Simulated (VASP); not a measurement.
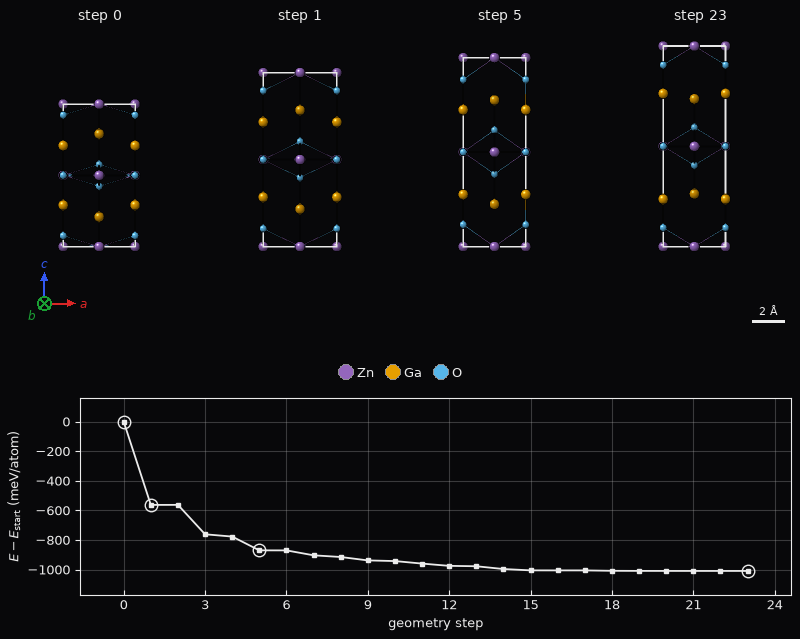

Frames of a relaxation of solid Zn$_{2}$Ga$_{2}$O$_{3}$ (a generated structure, set up in I4/mmm), marked on the history of the run. The picture is a ball-and-stick view of the conventional cell (2 times the calculation's cell), seen along the b axis. Lengths and directions refer to the drawn axes.

The run lets cell and atoms move.

Theory: Kohn-Sham DFT of a periodic cell, PBE, VASP PAW PBE potentials, recommended in VASP 6.6.1.

Input file:
```
SYSTEM = Zn2Ga2O3
ALGO     = Fast           ! electronic algorithm
EDIFF    = 1E-4           ! SCF threshold, eV
EDIFFG   = -0.08          ! ionic threshold
ENCUT    = 520            ! plane-wave cutoff, eV
GGA      = PE             ! functional
IBRION   = 2              ! ionic algorithm
ISIF     = 3              ! what is computed and relaxed
ISMEAR   = 0              ! smearing method
LASPH    = .TRUE.         ! aspherical terms in the spheres
LCHARG   = .FALSE.        ! write CHGCAR
LREAL    = .FALSE.        ! projectors in reciprocal space
LWAVE    = .FALSE.        ! write WAVECAR
NELM     = 60             ! most SCF steps
NSW      = 24             ! ionic steps
PREC     = Normal         ! precision mode
SIGMA    = 0.15           ! smearing width, eV
```

Run as
```bash
cat potpaw_PBE.64/Zn/POTCAR potpaw_PBE.64/Ga_d/POTCAR potpaw_PBE.64/O/POTCAR > POTCAR
mpirun -np 1 vasp_std > vasp.out
```

What happens along the run?

Answer. The relaxation stopped without meeting its thresholds, so the last structure isn't shown to be converged. The largest moves relative to the cell, 0.68 Å, are those of Ga atoms. By element the largest moves are Ga 0.68 Å, O 0.22 Å. Zn stays in place. The drawn cell changes as follows: a = b 4.521 → 3.920 Å (−13.3 %), c 8.963 → 12.614 Å (+40.7 %); the volume changes by +5.8 %. Near-neighbour distances that change, for instance: Ga–O 1.872 → 3.319 Å, O–O 1.369 → 2.377 Å, O–Zn 2.261 → 1.960 Å, Ga–O 1.924 → 1.800 Å. Bonds break, among them: Ga–O (1.87 → 3.32 Å). Among the angles between lasting bonds that change: O–Zn–O 146.3° → 117.5°, Zn–O–Zn 146.3° → 117.5°, Zn–O–Ga 106.9° → 121.2°. The space group stays I4/mmm (No. 139). Over 23 geometry steps the energy falls by 1009 meV per atom. The largest force component goes from 5 to 0.055 eV/Å. Pressure: 22.88 GPa at the start and −0.98 GPa at the end. From step 0 to 1: O atoms move most (0.30 Å), volume +28.2 %, energy −563 meV per atom. From step 1 to 5: O atoms move most (0.15 Å), volume −21.6 %, energy −307 meV per atom. From step 5 to 23: Ga atoms move most (0.49 Å), volume +5.3 %, energy −139 meV per atom.

Time and hardware: the PBE cell relaxation behind this (7 atoms in its input) lasted 5.5 min of wall time on one MPI rank of Intel Xeon Platinum 8488C (Sapphire Rapids). The host was shared with other jobs, which can slow a run.
